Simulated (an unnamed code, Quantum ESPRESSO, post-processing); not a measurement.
# honeycomb SnS, 1 layer against a metal electrode, part 3 of 5

Aim: potential against charge for honeycomb SnS, 1 layer facing a metal electrode, and the capacitance that follows.

Quantum ESPRESSO 7.5; plane-wave DFT, LDA, GBRV ultrasoft pseudopotentials; geometry by the unnamed code with PAW datasets.

So far. Step 2 (Geometry from the unnamed code): Little changed from the start: no atom moved by 0.005 Å and no cell edge by 0.1 %.

### 5. Ground state

q2.in reads:

```
&control
  prefix = 'q2'
  outdir = './out'
  pseudo_dir = './pseudo'
  calculation = 'scf'
  tprnfor = .true.
/
&system
  ibrav = 0
  nat = 2
  ntyp = 2
  ecutwfc = 40
  ecutrho = 200
  occupations = 'smearing'
  smearing = 'fd'
  degauss = 0.004
  assume_isolated = 'esm'
  esm_bc = 'bc3'
  tot_charge = 0.0
/
&electrons
  conv_thr = 1e-08
  mixing_beta = 0.4
  electron_maxstep = 120
  mixing_mode = 'local-TF'
  startingpot = 'file'
/
ATOMIC_SPECIES
  S   32.0600  s_lda_v1.4.uspp.F.UPF
  Sn  118.7100  sn_lda_v1.4.uspp.F.UPF
CELL_PARAMETERS angstrom
  3.75000000000482 0.00000000000000 0.00000000000000
  -1.87500000000241 3.24759526419582 0.00000000000000
  0.00000000000000 0.00000000000000 17.46000000000000
ATOMIC_POSITIONS crystal
  S   0.666666666667 0.333333333333 0.015463917514
  Sn  0.333333333333 0.666666666667 0.099083619714
K_POINTS automatic
  30 30 1 0 0 0
```

Launch:

```sh
> cp -r out/q1.save out/q2.save
> OMP_NUM_THREADS=1 mpirun -n 4 pw.x -nk 4 -in q2.in > q2.out
```

The log of the run:

```text
[banner, memory and clock lines left out]
Program PWSCF v.7.5 starts
[...]
Message from routine setup:
[...]
number of electrons       =        20.00
     number of Kohn-Sham states=           14
     kinetic-energy cutoff     =      40.0000  Ry
     charge density cutoff     =     200.0000  Ry
[...]
number of k points=    91  Fermi-Dirac smearing, width (Ry)=  0.0040
[...]
Dense  grid:    68429 G-vectors     FFT dimensions: (  32,  32, 150)
[...]
The initial density is read from file :
[...]
negative rho (up, down):  3.867E-05 0.000E+00
     Starting wfcs are   13 randomized atomic wfcs +    1 random wfcs
[...]
negative rho (up, down):  3.239E-05 0.000E+00
[...]
estimated scf accuracy    <       0.00460287 Ry
[...]
negative rho (up, down):  9.753E-05 0.000E+00
[...]
estimated scf accuracy    <       0.00221573 Ry
[...]
negative rho (up, down):  5.199E-05 0.000E+00
[...]
estimated scf accuracy    <       0.00019423 Ry
[...]
negative rho (up, down):  1.583E-05 0.000E+00
[...]
estimated scf accuracy    <       0.00004326 Ry
[...]
negative rho (up, down):  3.893E-07 0.000E+00
[...]
estimated scf accuracy    <       0.00002634 Ry
[...]
negative rho (up, down):  6.265E-08 0.000E+00
[...]
estimated scf accuracy    <       0.00001241 Ry
[...]
negative rho (up, down):  5.199E-07 0.000E+00
[...]
estimated scf accuracy    <       0.00000554 Ry
[...]
negative rho (up, down):  5.444E-05 0.000E+00
[...]
estimated scf accuracy    <       0.00000829 Ry
[...]
negative rho (up, down):  7.401E-06 0.000E+00
[...]
estimated scf accuracy    <       0.00000110 Ry
[...]
negative rho (up, down):  5.234E-06 0.000E+00
[...]
estimated scf accuracy    <       0.00000121 Ry
[...]
negative rho (up, down):  3.464E-05 0.000E+00
[...]
estimated scf accuracy    <       0.00000025 Ry
[...]
negative rho (up, down):  3.227E-05 0.000E+00
[...]
estimated scf accuracy    <       0.00000026 Ry
[...]
negative rho (up, down):  3.144E-05 0.000E+00
[...]
estimated scf accuracy    <       0.00000012 Ry
[...]
negative rho (up, down):  3.497E-05 0.000E+00
[...]
estimated scf accuracy    <       0.00000006 Ry
[...]
negative rho (up, down):  4.127E-05 0.000E+00
[...]
the Fermi energy is    -4.5799 ev
!    total energy              =    -183.01430188 Ry
     estimated scf accuracy    <          7.0E-09 Ry
     smearing contrib. (-TS)   =      -0.00000000 Ry
     internal energy E=F+TS    =    -183.01430188 Ry
[...]
one-electron contribution =   -3102.44561145 Ry
     hartree contribution      =    1554.22811588 Ry
     xc contribution           =     -50.69556876 Ry
     ewald contribution        =    1415.89876245 Ry
     convergence has been achieved in  15 iterations
     negative rho (up, down):  4.127E-05 0.000E+00
[...]
Total force =     0.021988     Total SCF correction =     0.000422
[...]
```

This step gave:

```
Fermi energy                                                   : -4.580 eV
vacuum line at the lower end of the cell, over the Fermi level : 5.703 eV
slope of the potential above                                   : -9.91e-6 eV/Å
vacuum line at the upper end of the cell, over the Fermi level : 4.580 eV
```

The run needed 15 iterations to bring the estimated error under 1e-08 Ry.

The electrode's potential over the Fermi level goes from 2.139 to 4.580 eV, the far face's from 4.734 to 5.703 eV. The neutral sheet has a gap, in which the smearing places the Fermi level.

### 6. SCF with pw.x: charge 0.0183 e

q3.in is the input of step 5 with these lines changed:

```diff
@@ -1,3 +1,3 @@
 &control
-  prefix = 'q2'
+  prefix = 'q3'
   outdir = './out'
@@ -18,3 +18,3 @@
   esm_bc = 'bc3'
-  tot_charge = 0.0
+  tot_charge = 0.0183
 /
```

Launch:

```sh
> cp -r out/q2.save out/q3.save
> OMP_NUM_THREADS=1 mpirun -n 4 pw.x -nk 4 -in q3.in > q3.out
```

The log of the run:

```text
[banner, memory and clock lines left out]
Program PWSCF v.7.5 starts
[...]
Message from routine setup:
[...]
number of electrons       =        19.98
     number of Kohn-Sham states=           14
     kinetic-energy cutoff     =      40.0000  Ry
     charge density cutoff     =     200.0000  Ry
[...]
number of k points=    91  Fermi-Dirac smearing, width (Ry)=  0.0040
[...]
Dense  grid:    68429 G-vectors     FFT dimensions: (  32,  32, 150)
[...]
The initial density is read from file :
[...]
negative rho (up, down):  4.124E-05 0.000E+00
     Starting wfcs are   13 randomized atomic wfcs +    1 random wfcs
[...]
negative rho (up, down):  2.668E-05 0.000E+00
[...]
estimated scf accuracy    <       0.00424735 Ry
[...]
negative rho (up, down):  7.521E-05 0.000E+00
[...]
estimated scf accuracy    <       0.00207061 Ry
[...]
negative rho (up, down):  4.082E-05 0.000E+00
[...]
estimated scf accuracy    <       0.00018781 Ry
[...]
negative rho (up, down):  1.138E-05 0.000E+00
[...]
estimated scf accuracy    <       0.00003640 Ry
[...]
negative rho (up, down):  2.818E-07 0.000E+00
[...]
estimated scf accuracy    <       0.00002506 Ry
[...]
negative rho (up, down):  2.981E-08 0.000E+00
[...]
estimated scf accuracy    <       0.00001269 Ry
[...]
negative rho (up, down):  1.265E-07 0.000E+00
[...]
estimated scf accuracy    <       0.00000513 Ry
[...]
negative rho (up, down):  8.205E-05 0.000E+00
[...]
estimated scf accuracy    <       0.00000555 Ry
[...]
negative rho (up, down):  1.667E-05 0.000E+00
[...]
estimated scf accuracy    <       0.00000074 Ry
[...]
negative rho (up, down):  7.304E-06 0.000E+00
[...]
estimated scf accuracy    <       0.00000088 Ry
[...]
negative rho (up, down):  3.764E-05 0.000E+00
[...]
estimated scf accuracy    <       0.00000030 Ry
[...]
negative rho (up, down):  3.574E-05 0.000E+00
[...]
estimated scf accuracy    <       0.00000014 Ry
[...]
negative rho (up, down):  3.682E-05 0.000E+00
[...]
estimated scf accuracy    <       0.00000002 Ry
[...]
negative rho (up, down):  3.616E-05 0.000E+00
[...]
estimated scf accuracy    <       0.00000001 Ry
[...]
negative rho (up, down):  4.332E-05 0.000E+00
[...]
the Fermi energy is    -7.0413 ev
!    total energy              =    -183.00588997 Ry
     estimated scf accuracy    <          7.2E-09 Ry
     smearing contrib. (-TS)   =      -0.00034865 Ry
     internal energy E=F+TS    =    -183.00554132 Ry
[...]
one-electron contribution =   -3100.26806324 Ry
     hartree contribution      =    1552.05150663 Ry
     xc contribution           =     -50.68774716 Ry
     ewald contribution        =    1415.89876245 Ry
     convergence has been achieved in  15 iterations
     negative rho (up, down):  4.332E-05 0.000E+00
[...]
Total force =     0.021641     Total SCF correction =     0.000254
[...]
```

Read from the output:

```
Fermi energy                                                   : -7.041 eV
vacuum line at the lower end of the cell, over the Fermi level : 6.673 eV
slope of the potential above                                   : 0.2728 eV/Å
vacuum line at the upper end of the cell, over the Fermi level : 7.042 eV
```

The electrode's potential over the Fermi level goes from 4.580 to 7.042 eV, the far face's from 5.703 to 6.673 eV. The neutral sheet has a gap, in which the smearing places the Fermi level.

### 7. Self-consistent run: charge 0.0365 e

q4.in is the input of step 6 with these lines changed:

```diff
@@ -1,3 +1,3 @@
 &control
-  prefix = 'q3'
+  prefix = 'q4'
   outdir = './out'
@@ -18,3 +18,3 @@
   esm_bc = 'bc3'
-  tot_charge = 0.0183
+  tot_charge = 0.0365
 /
```

Launch:

```sh
> cp -r out/q3.save out/q4.save
> OMP_NUM_THREADS=1 mpirun -n 4 pw.x -nk 4 -in q4.in > q4.out
```

The log of the run:

```text
[banner, memory and clock lines left out]
Program PWSCF v.7.5 starts
[...]
Message from routine setup:
[...]
number of electrons       =        19.96
     number of Kohn-Sham states=           14
     kinetic-energy cutoff     =      40.0000  Ry
     charge density cutoff     =     200.0000  Ry
[...]
number of k points=    91  Fermi-Dirac smearing, width (Ry)=  0.0040
[...]
Dense  grid:    68429 G-vectors     FFT dimensions: (  32,  32, 150)
[...]
The initial density is read from file :
[...]
negative rho (up, down):  4.328E-05 0.000E+00
     Starting wfcs are   13 randomized atomic wfcs +    1 random wfcs
[...]
negative rho (up, down):  2.946E-05 0.000E+00
[...]
estimated scf accuracy    <       0.00406234 Ry
[...]
negative rho (up, down):  9.159E-05 0.000E+00
[...]
estimated scf accuracy    <       0.00198489 Ry
[...]
negative rho (up, down):  6.882E-05 0.000E+00
[...]
estimated scf accuracy    <       0.00017515 Ry
[...]
negative rho (up, down):  2.532E-05 0.000E+00
[...]
estimated scf accuracy    <       0.00003474 Ry
[...]
negative rho (up, down):  4.656E-07 0.000E+00
[...]
estimated scf accuracy    <       0.00002510 Ry
[...]
negative rho (up, down):  2.622E-08 0.000E+00
[...]
estimated scf accuracy    <       0.00001235 Ry
[...]
negative rho (up, down):  1.967E-07 0.000E+00
[...]
estimated scf accuracy    <       0.00000484 Ry
[...]
negative rho (up, down):  8.280E-05 0.000E+00
[...]
estimated scf accuracy    <       0.00000466 Ry
[...]
negative rho (up, down):  1.655E-05 0.000E+00
[...]
estimated scf accuracy    <       0.00000065 Ry
[...]
negative rho (up, down):  8.965E-06 0.000E+00
[...]
estimated scf accuracy    <       0.00000080 Ry
[...]
negative rho (up, down):  4.111E-05 0.000E+00
[...]
estimated scf accuracy    <       0.00000025 Ry
[...]
negative rho (up, down):  3.759E-05 0.000E+00
[...]
estimated scf accuracy    <       0.00000013 Ry
[...]
negative rho (up, down):  3.997E-05 0.000E+00
[...]
estimated scf accuracy    <       0.00000002 Ry
[...]
negative rho (up, down):  3.825E-05 0.000E+00
[...]
estimated scf accuracy    <       0.00000001 Ry
[...]
negative rho (up, down):  4.510E-05 0.000E+00
[...]
the Fermi energy is    -8.5499 ev
!    total energy              =    -182.99546026 Ry
     estimated scf accuracy    <          8.8E-09 Ry
     smearing contrib. (-TS)   =      -0.00059329 Ry
     internal energy E=F+TS    =    -182.99486697 Ry
[...]
one-electron contribution =   -3098.08209063 Ry
     hartree contribution      =    1549.86827158 Ry
     xc contribution           =     -50.67981037 Ry
     ewald contribution        =    1415.89876245 Ry
     convergence has been achieved in  15 iterations
     negative rho (up, down):  4.510E-05 0.000E+00
[...]
Total force =     0.021042     Total SCF correction =     0.000333
[...]
```

This step gave:

```
Fermi energy                                                   : -8.550 eV
vacuum line at the lower end of the cell, over the Fermi level : 6.684 eV
slope of the potential above                                   : 0.5441 eV/Å
vacuum line at the upper end of the cell, over the Fermi level : 8.551 eV
```

The electrode's potential over the Fermi level goes from 7.042 to 8.551 eV, the far face's from 6.673 to 6.684 eV.

### 8. Self-consistent run: charge 0.0731 e

q5.in is the input of step 7 with these lines changed:

```diff
@@ -1,3 +1,3 @@
 &control
-  prefix = 'q4'
+  prefix = 'q5'
   outdir = './out'
@@ -18,3 +18,3 @@
   esm_bc = 'bc3'
-  tot_charge = 0.0365
+  tot_charge = 0.0731
 /
```

Launch:

```sh
> cp -r out/q4.save out/q5.save
> OMP_NUM_THREADS=1 mpirun -n 4 pw.x -nk 4 -in q5.in > q5.out
```

The log of the run:

```text
[banner, memory and clock lines left out]
Program PWSCF v.7.5 starts
[...]
Message from routine setup:
[...]
number of electrons       =        19.93
     number of Kohn-Sham states=           14
     kinetic-energy cutoff     =      40.0000  Ry
     charge density cutoff     =     200.0000  Ry
[...]
number of k points=    91  Fermi-Dirac smearing, width (Ry)=  0.0040
[...]
Dense  grid:    68429 G-vectors     FFT dimensions: (  32,  32, 150)
[...]
The initial density is read from file :
[...]
negative rho (up, down):  4.502E-05 0.000E+00
     Starting wfcs are   13 randomized atomic wfcs +    1 random wfcs
[...]
negative rho (up, down):  5.359E-05 0.000E+00
[...]
estimated scf accuracy    <       0.01548453 Ry
[...]
negative rho (up, down):  2.959E-04 0.000E+00
[...]
estimated scf accuracy    <       0.00768600 Ry
[...]
negative rho (up, down):  2.524E-04 0.000E+00
[...]
estimated scf accuracy    <       0.00068315 Ry
[...]
negative rho (up, down):  1.257E-04 0.000E+00
[...]
estimated scf accuracy    <       0.00011933 Ry
[...]
negative rho (up, down):  7.682E-05 0.000E+00
[...]
estimated scf accuracy    <       0.00010847 Ry
[...]
negative rho (up, down):  1.578E-07 0.000E+00
[...]
estimated scf accuracy    <       0.00008652 Ry
[...]
negative rho (up, down):  4.131E-08 0.000E+00
[...]
estimated scf accuracy    <       0.00003347 Ry
[...]
estimated scf accuracy    <       0.00001890 Ry
[...]
negative rho (up, down):  1.444E-04 0.000E+00
[...]
estimated scf accuracy    <       0.00001357 Ry
[...]
negative rho (up, down):  3.814E-05 0.000E+00
[...]
estimated scf accuracy    <       0.00001261 Ry
[...]
negative rho (up, down):  5.408E-05 0.000E+00
[...]
estimated scf accuracy    <       0.00000107 Ry
[...]
negative rho (up, down):  5.513E-05 0.000E+00
[...]
estimated scf accuracy    <       0.00000466 Ry
[...]
negative rho (up, down):  1.546E-05 0.000E+00
[...]
estimated scf accuracy    <       0.00000292 Ry
[...]
negative rho (up, down):  1.438E-05 0.000E+00
[...]
estimated scf accuracy    <       0.00000058 Ry
[...]
negative rho (up, down):  2.686E-05 0.000E+00
[...]
estimated scf accuracy    <       0.00000041 Ry
[...]
negative rho (up, down):  4.156E-05 0.000E+00
[...]
estimated scf accuracy    <       0.00000055 Ry
[...]
negative rho (up, down):  4.963E-05 0.000E+00
[...]
estimated scf accuracy    <       0.00000003 Ry
[...]
negative rho (up, down):  4.693E-05 0.000E+00
[...]
estimated scf accuracy    <       0.00000008 Ry
[...]
negative rho (up, down):  4.894E-05 0.000E+00
[...]
estimated scf accuracy    <       0.00000005 Ry
[...]
negative rho (up, down):  4.692E-05 0.000E+00
[...]
estimated scf accuracy    <       0.00000002 Ry
[...]
negative rho (up, down):  4.798E-05 0.000E+00
[...]
the Fermi energy is   -11.5826 ev
!    total energy              =    -182.96838575 Ry
     estimated scf accuracy    <          7.4E-09 Ry
     smearing contrib. (-TS)   =      -0.00097950 Ry
     internal energy E=F+TS    =    -182.96740624 Ry
[...]
one-electron contribution =   -3093.63010373 Ry
     hartree contribution      =    1545.42723223 Ry
     xc contribution           =     -50.66329719 Ry
     ewald contribution        =    1415.89876245 Ry
     convergence has been achieved in  21 iterations
     negative rho (up, down):  4.798E-05 0.000E+00
[...]
Total force =     0.019882     Total SCF correction =     0.000315
[...]
```

This step gave:

```
Fermi energy                                                   : -11.58 eV
vacuum line at the lower end of the cell, over the Fermi level : 6.665 eV
slope of the potential above                                   : 1.090 eV/Å
vacuum line at the upper end of the cell, over the Fermi level : 11.58 eV
```

The electrode's potential over the Fermi level goes from 8.551 to 11.585 eV, the far face's from 6.684 to 6.665 eV.

Gauss's law asks for a slope of 180.95 q/A = 1.086 eV/Å in the gap; the run gives 1.090.

Each curve counts from the Fermi level of its own run.

The runs together. The potential energy by z:

```
z (Å)  potential at -0.0183 e (eV)  potential at 0 e (eV)  potential at 0.0183 e (eV)  potential at 0.0365 e (eV)  potential at 0.0731 e (eV)
   -8                         4.73                   5.70                        6.67                        6.68                        6.67
   -6                         4.73                   5.70                        6.67                        6.68                        6.67
   -4                         4.73                   5.70                        6.67                        6.68                        6.66
   -2                         4.70                   5.67                        6.64                        6.65                        6.63
    0                        -7.29                  -6.32                       -5.34                       -5.32                       -5.32
    2                        -11.4                  -10.4                       -9.42                       -9.40                       -9.39
    4                         3.25                   4.43                        5.63                        5.88                        6.36
    6                         2.88                   4.58                        6.30                        7.07                        8.62
    8                         2.34                   4.58                        6.84                        8.15                        10.8
```

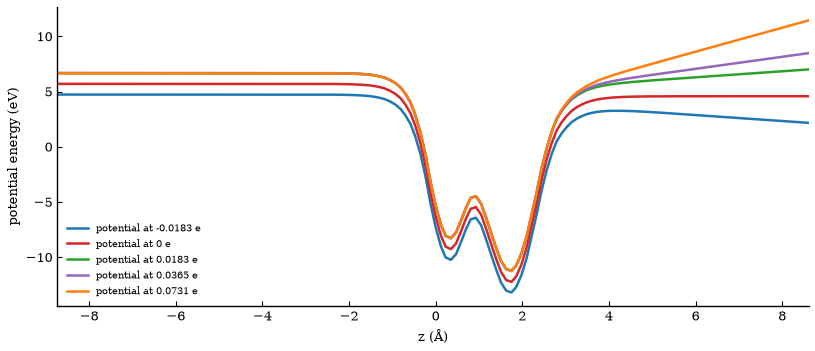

Potential energy against z.

### 9. Potential against charge, and the capacitance

The electrode's potential less the Fermi level by charge of the slab:

```
charge of the slab (1e13 e/cm²)  electrode's potential less the Fermi level (eV)
                          -1.50                                             2.14
                           0.00                                             4.58
                           1.50                                             7.04
                           3.00                                             8.55
                           6.00                                             11.6
```

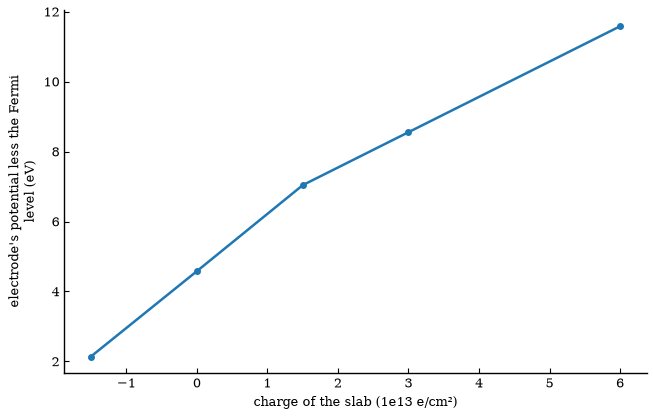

Electrode's potential less the Fermi level, plotted against charge of the slab.

Slopes between neighbouring charges; a slope that includes zero charge spans the gap. Table of differential capacitance by charge of the slab:

```
charge of the slab (1e13 e/cm²)  differential capacitance (μF/cm²)
                          -0.75                              0.986
                           0.75                              0.978
                           2.25                               1.59
                           4.50                               1.59
```

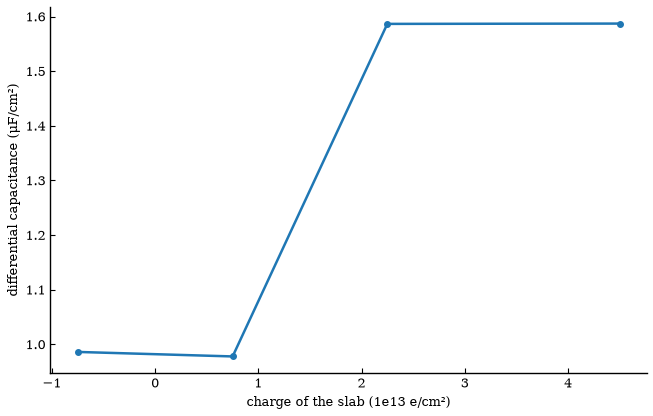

Differential capacitance against charge of the slab.

(Part 3 of 5 ends here.)

[Logs are printed without paths, hosts, clocks, repeated set-up lines and the standing remarks that a program may print on its own settings, such as how far it seeks lower states.]

[Hosts, paths, dates, database ids (printed as entryN), source tags and the programs' standing remarks are cut or masked in the printed files.]

[Maps of the electrostatic potential energy from the unnamed code leave out the sawtooth potential of an applied field or a dipole correction, so their vacuum need not be flat; planar profiles and work functions include it.]
